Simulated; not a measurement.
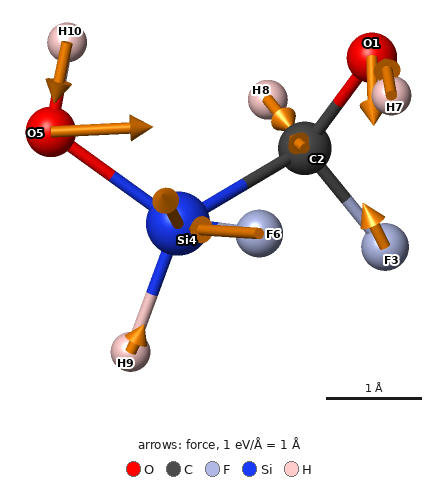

Starting geometry of CH₄F₂O₂Si with the computed forces as orange arrows. The picture is a ball-and-stick view, seen at a tilt.

The start comes from PBE-D4/def2-SVP.

Computed with RKS PBE0-D4/def2-TZVP. (force threshold 0.005 eV/Å; at most 150 steps)

> Is this structure relaxed? If not, where do the atoms go?

It isn't relaxed: the largest force vector, on F6, is 1.34 eV/Å. The final displacements follow the starting forces only in part (cosine between the two patterns 0.35). The energy falls by 9.36 kJ/mol in 8 geometry steps. Largest force component: 1.1 eV/Å at the start, 0.0028 eV/Å at the end. The atom that moves furthest after the best rigid fit is F6 (0.12 Å). Largest moves by element: F 0.12 Å, H 0.11 Å, O 0.06 Å, C 0.03 Å, Si 0.02 Å. Among the contacts that change: Si4–F6 1.654 → 1.603 Å, Si4–O5 1.663 → 1.626 Å, C2–H8 1.113 → 1.094 Å, O1–H7 0.981 → 0.965 Å. Among the angles between lasting bonds that change: C2–Si4–F6 99.6° → 102.6°, Si4–O5–H10 116.3° → 119.1°, C2–Si4–O5 113.2° → 111.0°.

Timing: a run of the PBE0-D4/def2-TZVP relaxation behind this (10 atoms in its input) needed 35 s (wall time) on 4 threads of Arm Neoverse V1. Command: `dft run in.yaml --threads 4 --pin off --events-out ev --progress --plain --max-ram 10444MiB`. The host was shared with other jobs. The program was a development build.
